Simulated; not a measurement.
# Cl2FH3HfOSi: molecular dynamics

The plan is to follow the molecule's vibrations and see whether its bonds hold. The start is relaxed first. Runs: 166 steps of 0.25 fs at constant energy, with velocities drawn for 300 K; 166 steps of 0.25 fs at constant energy, with velocities drawn for 500 K; 166 steps of 0.5 fs at constant energy, with velocities drawn for 300 K.

Method: RKS PBE/def2-SVP.

### Step 1. The structure to begin with

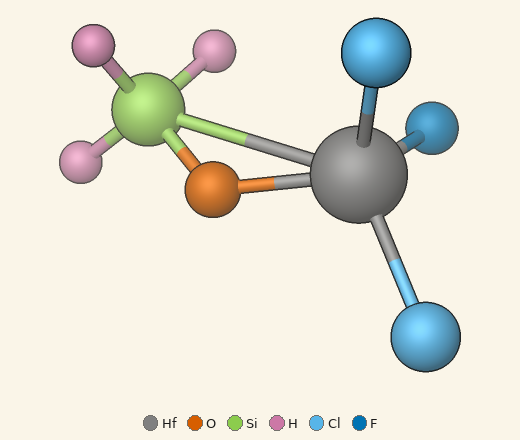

The starting structure, seen from a chosen angle (hafnium grey, oxygen orange, silicon green, hydrogen pink, chlorine blue, fluorine blue).

Coordinates:

```xyz
9

Hf    0.0000    0.0000    0.0000
O     0.0000    0.0000    2.0700
Si   -1.3147   -0.4067    3.0336
H    -2.2390   -1.2403    2.2704
H    -0.8506   -1.1432    4.2057
H    -1.9987    0.8095    3.4633
Cl    2.3764    0.0000   -0.8392
Cl   -1.1869    2.0563   -0.8392
F    -0.9326   -1.6157   -0.6593
```

### Step 2. Preparing the start

input.yaml

```yaml
crystal:
  periodic: [false, false, false]
  atoms:
    - { symbol: Hf, position_ang: [0.0, 0.0, 0.0] }
    - { symbol: O, position_ang: [0.0, 0.0, 2.07] }
    - { symbol: Si, position_ang: [-1.3147, -0.4067, 3.0336] }
    - { symbol: H, position_ang: [-2.239, -1.2403, 2.2704] }
    - { symbol: H, position_ang: [-0.8506, -1.1432, 4.2057] }
    - { symbol: H, position_ang: [-1.9987, 0.8095, 3.4633] }
    - { symbol: Cl, position_ang: [2.3764, 0.0, -0.8392] }
    - { symbol: Cl, position_ang: [-1.1869, 2.0563, -0.8392] }
    - { symbol: F, position_ang: [-0.9326, -1.6157, -0.6593] }
basis:
  gaussian: { orbitals: def2-SVP }
hamiltonian:
  xc: pbe
relax:
  f_tol: 0.02
  max_steps: 40
output:
  orbitals: {}
```

Command:

```
$ dft run input.yaml --threads 4 --pin off --max-ram 5120MiB --backend cpu --events-out ev --progress --plain --runs-dir out
```

Output (excerpt; [...] marks lines left out):

```text
Warning: RAYON_NUM_THREADS=4 ignored (pool sized by the plan → 4); use --threads N
[...]
Functional definition: PBE
[...]
1365 factors; their error is unknown
[...]
mean field -39018.51075380 eV, -1433.9038225057 hartree, gradient 1.4e-5 eV, S^2 0.000000; 0 other end points of the search recorded, 0 dependent functions left out
[...]
reference -39018.51082776 eV, -1433.9038252235 hartree; 40, 40 occupied and 89, 89 virtual orbitals, 1365 factors
relax step   1: F+E_penalty+E_count = -39018.51075380 eV  Δ(F+E_penalty+E_count) = +0.000e0 eV  max|allowed force component| = 3.110e0 eV/Å  Δτ_max = 0.0000 Å  (30 SCF iters, accepted)
[...]
relax step   3: F+E_penalty+E_count = -39019.23146246 eV  Δ(F+E_penalty+E_count) = -8.231e-2 eV  max|allowed force component| = 2.961e-1 eV/Å  Δτ_max = 0.0720 Å  (37 SCF iters, accepted)
[...]
relax step   5: F+E_penalty+E_count = -39019.29180553 eV  Δ(F+E_penalty+E_count) = -2.985e-2 eV  max|allowed force component| = 3.868e-1 eV/Å  Δτ_max = 0.1971 Å  (38 SCF iters, accepted)
[...]
relax step   7: F+E_penalty+E_count = -39019.35436062 eV  Δ(F+E_penalty+E_count) = -1.786e-2 eV  max|allowed force component| = 6.234e-2 eV/Å  Δτ_max = 0.2000 Å  (37 SCF iters, accepted)
[...]
relax step   9: F+E_penalty+E_count = -39019.35990678 eV  Δ(F+E_penalty+E_count) = -8.360e-4 eV  max|allowed force component| = 7.148e-2 eV/Å  Δτ_max = 0.0999 Å  (38 SCF iters, accepted)
[...]
relax step  10: F+E_penalty+E_count = -39019.36023581 eV  Δ(F+E_penalty+E_count) = -3.290e-4 eV  max|allowed force component| = 4.525e-2 eV/Å  Δτ_max = 0.0245 Å  (31 SCF iters, accepted)
[...]
relax step  11: F+E_penalty+E_count = -39019.36075645 eV  Δ(F+E_penalty+E_count) = -5.206e-4 eV  max|allowed force component| = 1.769e-2 eV/Å  Δτ_max = 0.0112 Å  (32 SCF iters, accepted)
1365 factors; their error is unknown
mean field -39019.36075645 eV, -1433.9350595269 hartree, gradient 8.9e-6 eV, S^2 0.000000; 1 other end points of the search recorded, 0 dependent functions left out
[...]
reference -39019.36083082 eV, -1433.9350622600 hartree; 40, 40 occupied and 89, 89 virtual orbitals, 1365 factors
Total energy: -39019.36083082 eV, -1433.9350622600 hartree
Atom 0 at    -0.063663     0.015891    -0.211195 Å, force     0.000795    -0.004073    -0.011090 eV/Å
Atom 1 at    -0.754644    -0.219794     1.568910 Å, force    -0.006349    -0.002568     0.017690 eV/Å
Atom 2 at    -1.379286    -0.438387     3.126568 Å, force     0.001272     0.000698    -0.007413 eV/Å
Atom 3 at    -2.566054    -1.354894     3.049421 Å, force     0.000074     0.000002     0.000415 eV/Å
Atom 4 at    -0.313940    -1.045148     3.992982 Å, force     0.001512     0.000828    -0.000024 eV/Å
Atom 5 at    -1.792122     0.897264     3.673653 Å, force    -0.000740    -0.000129     0.000993 eV/Å
Atom 6 at     2.296129     0.042291    -0.122775 Å, force     0.002719    -0.000541     0.000173 eV/Å
Atom 7 at    -0.917501     2.027933    -1.105518 Å, force    -0.000481     0.001075    -0.001681 eV/Å
Atom 8 at    -0.655019    -1.465256    -1.266746 Å, force     0.001199     0.004708     0.000937 eV/Å
Dipole moment:    -0.179016    -0.080094     0.417899 e Å
```

Wall time 24 s (4 threads of Arm Neoverse V2, shared host); peak memory 0.2 GiB.

Relaxation path:

```csv
step,energy from step 1 (eV),largest force component (eV/Å)
1,0.0000,3.1103
2,-0.6384,1.0330
3,-0.7207,0.2961
4,-0.7512,0.1923
5,-0.7811,0.3868
6,-0.8257,0.1645
7,-0.8436,0.0623
8,-0.8483,0.0690
9,-0.8492,0.0715
10,-0.8495,0.0452
11,-0.8500,0.0177
```

Step 1 is the start.

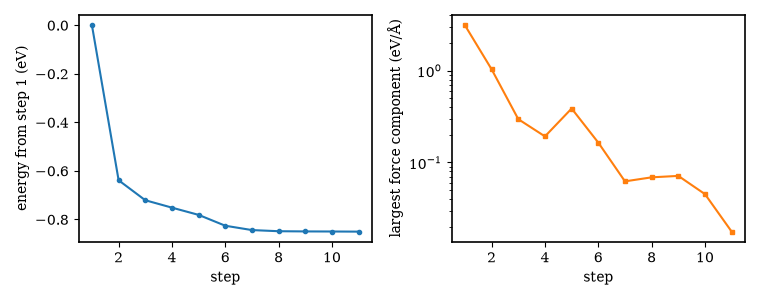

Energy and largest force along the relaxation.

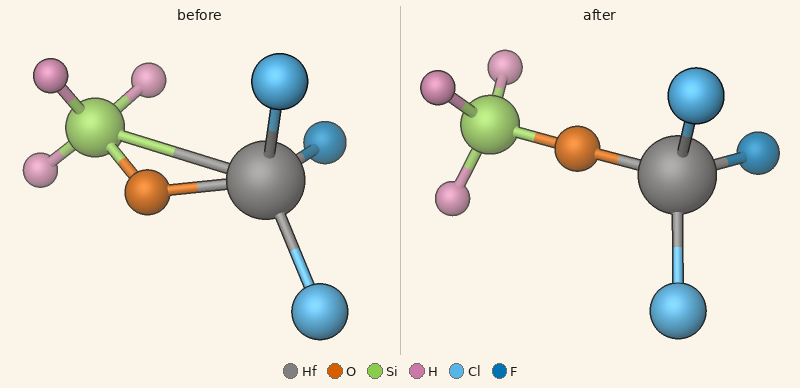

The structure before (left) and after (right), drawn at the same scale.

After: Bond lengths: Hf1–O2 1.924 Å, O2–Si3 1.692 Å, Si3–H4 1.501 Å, Si3–H5 1.501 Å, Si3–H6 1.501 Å, Hf1–Cl7 2.362 Å, Hf1–Cl8 2.362 Å, Hf1–F9 1.913 Å. Angles: Hf1–O2–Si3 179.3°, O2–Hf1–Cl7 109.0°, O2–Hf1–Cl8 109.0°, O2–Hf1–F9 107.7°, Cl7–Hf1–Cl8 111.5°, Cl7–Hf1–F9 109.8°, Cl8–Hf1–F9 109.8°, O2–Si3–H4 108.9°, O2–Si3–H5 108.8°, O2–Si3–H6 108.8°, H4–Si3–H5 110.1°, H4–Si3–H6 110.1°, H5–Si3–H6 110.1°.

Pairs that crossed the distance rule for bonds on the way: moved apart Hf1–Si3.

### Step 3. Run 1

166 steps of 0.25 fs at constant energy, with velocities drawn for 300 K, from the relaxed start.

input.yaml

```yaml
crystal:
  periodic: [false, false, false]
  atoms:
    - { symbol: Hf, position_ang: [-0.063663, 0.015891, -0.211195] }
    - { symbol: O, position_ang: [-0.754644, -0.219794, 1.56891] }
    - { symbol: Si, position_ang: [-1.379286, -0.438387, 3.126568] }
    - { symbol: H, position_ang: [-2.566054, -1.354894, 3.049421] }
    - { symbol: H, position_ang: [-0.31394, -1.045148, 3.992982] }
    - { symbol: H, position_ang: [-1.792122, 0.897264, 3.673653] }
    - { symbol: Cl, position_ang: [2.296129, 0.042291, -0.122775] }
    - { symbol: Cl, position_ang: [-0.917501, 2.027933, -1.105518] }
    - { symbol: F, position_ang: [-0.655019, -1.465256, -1.266746] }
basis:
  gaussian: { orbitals: def2-SVP }
hamiltonian:
  xc: pbe
md:
  timestep: 0.25
  n_steps: 166
  ensemble: nve
  temperature: 300.0
  initial_velocities: maxwell_boltzmann
  seed: 198470
```

Command:

```
$ dft run input.yaml --threads 4 --pin off --max-ram 5120MiB --backend cpu --events-out ev --progress --plain --runs-dir out
```

Output (excerpt; [...] marks lines left out):

```text
Warning: RAYON_NUM_THREADS=4 ignored (pool sized by the plan → 4); use --threads N
[...]
[... 1 set-up line as earlier in the session ...]
[...]
1365 factors; their error is unknown
[...]
mean field -39019.36072969 eV, -1433.9350585435 hartree, gradient 3.4e-5 eV, S^2 0.000000; 0 other end points of the search recorded, 0 dependent functions left out
[...]
reference -39019.36080389 eV, -1433.9350612703 hartree; 40, 40 occupied and 89, 89 virtual orbitals, 1365 factors
md step     0: t =     0.00 fs  T =   300.0 K  F+E_penalty+E_count = -39019.36072969 eV  E_kin = 0.271446 eV  conserved = -39019.08928369 eV  (30 SCF iters)
[...]
md step    21: t =     5.25 fs  T =   225.1 K  F+E_penalty+E_count = -39019.29287760 eV  E_kin = 0.203638 eV  conserved = -39019.08923966 eV  (33 SCF iters)
[...]
md step    42: t =    10.50 fs  T =   172.9 K  F+E_penalty+E_count = -39019.24564750 eV  E_kin = 0.156420 eV  conserved = -39019.08922796 eV  (33 SCF iters)
[...]
md step    63: t =    15.75 fs  T =   211.0 K  F+E_penalty+E_count = -39019.28017581 eV  E_kin = 0.190905 eV  conserved = -39019.08927121 eV  (33 SCF iters)
[...]
md step    82: t =    20.50 fs  T =   178.3 K  F+E_penalty+E_count = -39019.25059208 eV  E_kin = 0.161345 eV  conserved = -39019.08924697 eV  (33 SCF iters)
md step    83: t =    20.75 fs  T =   176.0 K  F+E_penalty+E_count = -39019.24851231 eV  E_kin = 0.159264 eV  conserved = -39019.08924854 eV  (33 SCF iters)
```

### Step 4. The output, continued: dynamics from the start

Output, continued (excerpt; [...] marks lines left out):

```text
md step    84: t =    21.00 fs  T =   173.7 K  F+E_penalty+E_count = -39019.24640304 eV  E_kin = 0.157153 eV  conserved = -39019.08925024 eV  (33 SCF iters)
[...]
md step   104: t =    26.00 fs  T =   106.5 K  F+E_penalty+E_count = -39019.18560579 eV  E_kin = 0.096380 eV  conserved = -39019.08922628 eV  (33 SCF iters)
[...]
md step   124: t =    31.00 fs  T =   120.0 K  F+E_penalty+E_count = -39019.19781623 eV  E_kin = 0.108564 eV  conserved = -39019.08925214 eV  (33 SCF iters)
[...]
md step   144: t =    36.00 fs  T =   158.2 K  F+E_penalty+E_count = -39019.23236087 eV  E_kin = 0.143106 eV  conserved = -39019.08925509 eV  (34 SCF iters)
[...]
md step   164: t =    41.00 fs  T =   143.8 K  F+E_penalty+E_count = -39019.21938011 eV  E_kin = 0.130136 eV  conserved = -39019.08924455 eV  (34 SCF iters)
[...]
Total energy: -39019.21434632 eV, -1433.9296790540 hartree
Atom 0 at    -0.053578     0.024536    -0.224977 Å, force     0.240327     0.104554     1.391575 eV/Å
Atom 1 at    -0.527303    -0.384660     1.645359 Å, force     0.079188     0.541661    -1.491582 eV/Å
Atom 2 at    -1.420491    -0.373769     3.054539 Å, force    -0.387620     0.223798     0.857168 eV/Å
Atom 3 at    -2.579258    -1.333227     2.934918 Å, force     0.027040     0.151551    -0.059729 eV/Å
Atom 4 at    -0.540097    -0.822138     4.173709 Å, force     0.127352    -0.119264     0.096760 eV/Å
Atom 5 at    -1.900136     1.032282     3.443723 Å, force     0.077258    -0.421413    -0.353867 eV/Å
Atom 6 at     2.309726    -0.009051    -0.074922 Å, force    -0.143776     0.075122    -0.235750 eV/Å
Atom 7 at    -1.016406     2.029282    -1.070851 Å, force     0.113386    -0.165008     0.140548 eV/Å
Atom 8 at    -0.702691    -1.430022    -1.240463 Å, force    -0.133153    -0.391001    -0.345124 eV/Å
Dipole moment:    -0.176468    -0.002660     0.192677 e Å
```

Wall time 4.7 min (4 threads of Arm Neoverse V2, shared host); peak memory 0.21 GiB.

### Step 5. What the atoms did

The trajectory, every 9 steps (energies from step 0):

```csv
time (fs),T (K),potential energy change (meV/atom),total energy change (meV/atom)
0.0,300,0.0,0.00
2.2,277,2.3,0.00
4.5,236,6.4,0.01
6.8,206,9.4,0.00
9.0,182,11.9,0.01
11.2,173,12.8,0.01
13.5,191,10.9,0.00
15.8,211,9.0,0.00
18.0,202,9.8,0.00
20.2,181,12.0,0.00
22.5,157,14.3,0.00
24.8,123,17.7,0.00
27.0,99,20.2,0.01
29.2,105,19.6,0.01
31.5,124,17.7,0.00
33.8,138,16.3,0.01
36.0,158,14.3,0.00
38.2,168,13.3,0.00
40.5,150,15.1,0.00
41.5,138,16.3,0.01
```

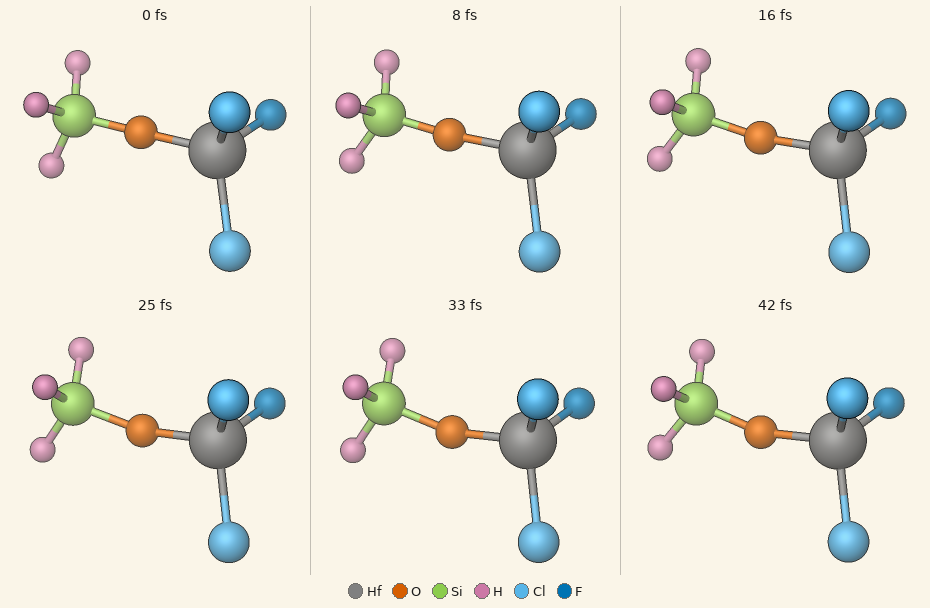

The system at six times, viewed from a chosen angle. Sticks join atoms within a bonding distance in each frame.

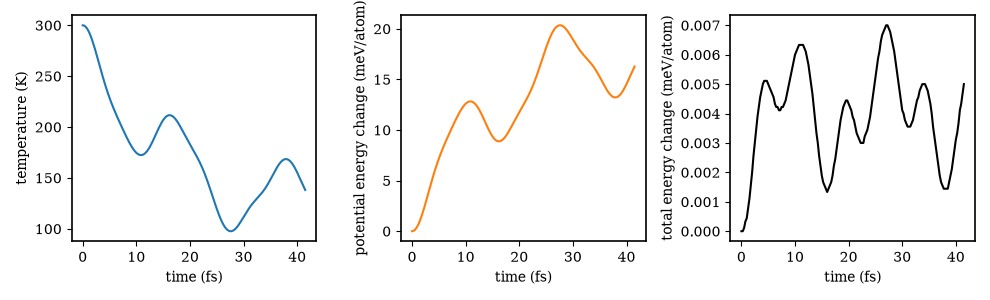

Traces against time; each panel has its own scale.

### Step 6. Positions and forces

Extended XYZ, with forces in eV/Å:

```xyz
9
time_fs=5.2 T=225 dE=0.0679
Hf   -0.063    0.021   -0.217   -0.150   -0.664    0.617
O    -0.725   -0.251    1.610    0.620    0.146   -1.532
Si   -1.387   -0.433    3.119    0.000   -0.340    1.137
H    -2.571   -1.346    3.064   -0.090   -0.031   -0.081
H    -0.402   -0.991    4.138   -0.062    0.001   -0.386
H    -1.761    0.904    3.630   -0.244    0.393    0.074
Cl    2.306    0.034   -0.113   -0.224    0.023   -0.059
Cl   -0.928    2.024   -1.100   -0.016    0.057   -0.018
F    -0.667   -1.477   -1.271    0.166    0.415    0.247
9
time_fs=10.5 T=173 dE=0.1151
Hf   -0.063    0.025   -0.222   -0.078   -1.071    0.852
O    -0.686   -0.281    1.628    0.642    0.161   -1.670
Si   -1.394   -0.429    3.121   -0.720    0.655    1.064
H    -2.594   -1.340    3.058    0.051    0.096   -0.109
H    -0.494   -0.942    4.197    0.315   -0.196   -0.125
H    -1.782    0.978    3.595   -0.043   -0.449   -0.230
Cl    2.315    0.027   -0.104   -0.368    0.044   -0.105
Cl   -0.939    2.020   -1.095   -0.048    0.136   -0.039
F    -0.677   -1.483   -1.273    0.250    0.625    0.363
9
time_fs=15.5 T=210 dE=0.0814
Hf   -0.063    0.028   -0.225    0.160   -1.173    0.804
O    -0.640   -0.306    1.620    0.072    0.127   -0.612
Si   -1.407   -0.421    3.132   -0.124    0.302   -0.137
H    -2.608   -1.317    3.027    0.013    0.001   -0.071
H    -0.517   -0.937    4.216    0.235   -0.119   -0.102
H    -1.820    0.971    3.519   -0.081   -0.017   -0.002
Cl    2.320    0.020   -0.096   -0.410    0.060   -0.141
Cl   -0.950    2.017   -1.090   -0.096    0.234   -0.061
F    -0.684   -1.481   -1.269    0.231    0.586    0.322
9
time_fs=20.8 T=176 dE=0.1122
Hf   -0.063    0.029   -0.227    0.479   -0.982    0.636
O    -0.591   -0.331    1.603   -0.638    0.144    0.627
Si   -1.421   -0.411    3.142    0.748   -0.263   -1.158
H    -2.620   -1.294    2.977   -0.002   -0.105    0.019
H    -0.488   -0.957    4.205   -0.138    0.136   -0.242
H    -1.880    0.964    3.439   -0.052    0.354    0.211
Cl    2.323    0.013   -0.089   -0.387    0.071   -0.172
Cl   -0.962    2.016   -1.086   -0.137    0.305   -0.069
F    -0.688   -1.472   -1.262    0.128    0.339    0.147
9
time_fs=26.0 T=107 dE=0.1751
Hf   -0.062    0.029   -0.229    0.701   -0.593    0.646
O    -0.551   -0.353    1.595   -1.055    0.236    1.185
Si   -1.430   -0.401    3.140    0.357    0.423   -1.914
H    -2.627   -1.292    2.933    0.129   -0.012    0.112
H    -0.481   -0.950    4.146    0.051    0.043    0.223
H    -1.944    1.016    3.406    0.307   -0.449    0.093
Cl    2.323    0.006   -0.083   -0.335    0.077   -0.201
Cl   -0.974    2.017   -1.082   -0.137    0.292   -0.048
F    -0.690   -1.457   -1.252   -0.017   -0.017   -0.097
9
time_fs=31.0 T=120 dE=0.1629
Hf   -0.060    0.028   -0.229    0.725   -0.229    0.973
O    -0.530   -0.370    1.605   -1.051    0.394    0.822
Si   -1.434   -0.389    3.124    0.791   -0.222   -1.681
H    -2.609   -1.298    2.915    0.007   -0.055    0.101
H    -0.471   -0.929    4.130   -0.067    0.075    0.199
H    -1.944    0.989    3.402    0.107    0.087    0.122
Cl    2.321    0.001   -0.079   -0.284    0.079   -0.224
Cl   -0.988    2.020   -1.079   -0.090    0.195   -0.003
F    -0.692   -1.444   -1.244   -0.138   -0.323   -0.308
9
time_fs=36.2 T=160 dE=0.1263
Hf   -0.057    0.026   -0.228    0.550    0.021    1.356
O    -0.523   -0.382    1.627   -0.633    0.536   -0.244
Si   -1.431   -0.379    3.091    0.880   -0.619   -0.462
H    -2.588   -1.316    2.922   -0.065   -0.010    0.028
H    -0.481   -0.887    4.158   -0.246    0.114   -0.098
H    -1.917    0.981    3.426   -0.072    0.328    0.002
Cl    2.316   -0.004   -0.076   -0.231    0.078   -0.238
Cl   -1.002    2.025   -1.075    0.004    0.022    0.065
F    -0.696   -1.434   -1.239   -0.186   -0.470   -0.409
9
time_fs=41.5 T=138 dE=0.1465
Hf   -0.054    0.025   -0.225    0.240    0.105    1.392
O    -0.527   -0.385    1.645    0.079    0.542   -1.492
Si   -1.421   -0.374    3.054   -0.388    0.224    0.857
H    -2.579   -1.333    2.935    0.027    0.152   -0.060
H    -0.540   -0.822    4.174    0.127   -0.119    0.097
H    -1.900    1.032    3.444    0.077   -0.421   -0.354
Cl    2.310   -0.009   -0.075   -0.144    0.075   -0.236
Cl   -1.016    2.029   -1.071    0.113   -0.165    0.141
F    -0.703   -1.430   -1.240   -0.133   -0.391   -0.345
```

Reading of run 1. The temperature starts at 300 K and averages 137 K in the second half, where it ranges from 98 to 176 K. About half is expected from a start at a minimum: kinetic energy passes into potential energy until both shares match. The total energy strays from its start by at most 0.01 meV/atom, under 0.1 % of the mean kinetic energy, which is good for a step of 0.25 fs. The bonding pattern survives the run.

### Step 7. Run 2

166 steps of 0.25 fs at constant energy, with velocities drawn for 500 K, starting from the last frame of an earlier run, with new velocities.

input.yaml

```yaml
crystal:
  periodic: [false, false, false]
  atoms:
    - { symbol: Hf, position_ang: [-0.053578, 0.024536, -0.224977] }
    - { symbol: O, position_ang: [-0.527303, -0.38466, 1.645359] }
    - { symbol: Si, position_ang: [-1.420491, -0.373769, 3.054539] }
    - { symbol: H, position_ang: [-2.579258, -1.333227, 2.934918] }
    - { symbol: H, position_ang: [-0.540097, -0.822138, 4.173709] }
    - { symbol: H, position_ang: [-1.900136, 1.032282, 3.443723] }
    - { symbol: Cl, position_ang: [2.309726, -0.009051, -0.074922] }
    - { symbol: Cl, position_ang: [-1.016406, 2.029282, -1.070851] }
    - { symbol: F, position_ang: [-0.702691, -1.430022, -1.240463] }
basis:
  gaussian: { orbitals: def2-SVP }
hamiltonian:
  xc: pbe
md:
  timestep: 0.25
  n_steps: 166
  ensemble: nve
  temperature: 500.0
  initial_velocities: maxwell_boltzmann
  seed: 490156
```

Command:

```
$ dft run input.yaml --threads 4 --pin off --max-ram 5120MiB --backend cpu --events-out ev --progress --plain --runs-dir out
```

Output (excerpt; [...] marks lines left out):

```text
Warning: RAYON_NUM_THREADS=4 ignored (pool sized by the plan → 4); use --threads N
[...]
[... 1 set-up line as earlier in the session ...]
[...]
1365 factors; their error is unknown
[...]
mean field -39019.21427072 eV, -1433.9296762757 hartree, gradient 1.9e-5 eV, S^2 0.000000; 0 other end points of the search recorded, 0 dependent functions left out
[...]
reference -39019.21434420 eV, -1433.9296789759 hartree; 40, 40 occupied and 89, 89 virtual orbitals, 1365 factors
md step     0: t =     0.00 fs  T =   500.0 K  F+E_penalty+E_count = -39019.21427072 eV  E_kin = 0.452410 eV  conserved = -39018.76186073 eV  (30 SCF iters)
[...]
md step    21: t =     5.25 fs  T =   354.0 K  F+E_penalty+E_count = -39019.08206040 eV  E_kin = 0.320325 eV  conserved = -39018.76173539 eV  (33 SCF iters)
[...]
md step    42: t =    10.50 fs  T =   329.6 K  F+E_penalty+E_count = -39019.06000804 eV  E_kin = 0.298216 eV  conserved = -39018.76179176 eV  (33 SCF iters)
[...]
md step    63: t =    15.75 fs  T =   313.7 K  F+E_penalty+E_count = -39019.04565994 eV  E_kin = 0.283798 eV  conserved = -39018.76186226 eV  (33 SCF iters)
[...]
md step    82: t =    20.50 fs  T =   178.9 K  F+E_penalty+E_count = -39018.92356732 eV  E_kin = 0.161842 eV  conserved = -39018.76172559 eV  (32 SCF iters)
md step    83: t =    20.75 fs  T =   178.2 K  F+E_penalty+E_count = -39018.92298805 eV  E_kin = 0.161255 eV  conserved = -39018.76173277 eV  (31 SCF iters)
```

(Part 1 of 2 ends here.)
